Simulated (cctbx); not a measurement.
# Structure factors of Be: free atoms against the crystal

Be, hexagonal, space group P6₃/mmc (No. 194), a = 2.273 Å and c = 3.577 Å. Static structure factors of the conventional cell, from a PBE density from GPAW (a 450 eV cutoff and 12 × 12 × 7 k-points), are set against those of free spherical atoms at the same places. The cell and the atoms were relaxed with PBE first.

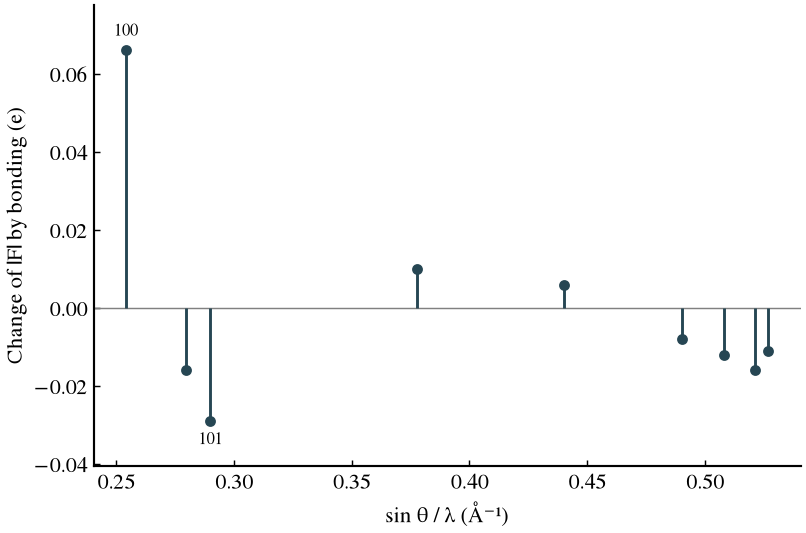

Among the reflections shown the largest change is on 100: |F| goes from 1.81 to 1.88 e, a change of +3.6 %. Past 0.38 Å⁻¹ no reflection shown changes by more than 0.02 e. Bonding rearranges the outer electrons, which are spread out and therefore scatter to small angles alone.

| reflection | d (Å) | free atoms (e) | crystal (e) | change (e) |
| --- | --- | --- | --- | --- |
| 100 | 1.968 | 1.81 | 1.88 | 0.066 |
| 002 | 1.789 | 3.47 | 3.46 | −0.016 |
| 101 | 1.724 | 2.96 | 2.93 | −0.029 |
| 102 | 1.324 | 1.55 | 1.56 | 0.010 |
| 110 | 1.136 | 2.90 | 2.91 | 0.006 |
| 103 | 1.020 | 2.37 | 2.37 | −0.008 |
| 200 | 0.984 | 1.34 | 1.33 | −0.012 |
| 112 | 0.959 | 2.64 | 2.62 | −0.016 |

Values given without a source come from calculations.

Measured cost of this study's runs, whether or not they are used above (Be), on shared hosts:

| program | run | level | atoms | k-mesh | cutoff | hardware | wall time |
| --- | --- | --- | --- | --- | --- | --- | --- |
| GPAW | SCF and density | PBE | 2 | 12×12×7 | 450 eV | 8 MPI ranks of Arm Neoverse V2 | 3.2 s |
| cctbx | structure factors | – | – | – | – | 1 thread of Arm Neoverse V2 | 0.24 s |

Each time is that of one step. Some steps read the files of earlier runs, which need not all be listed here.
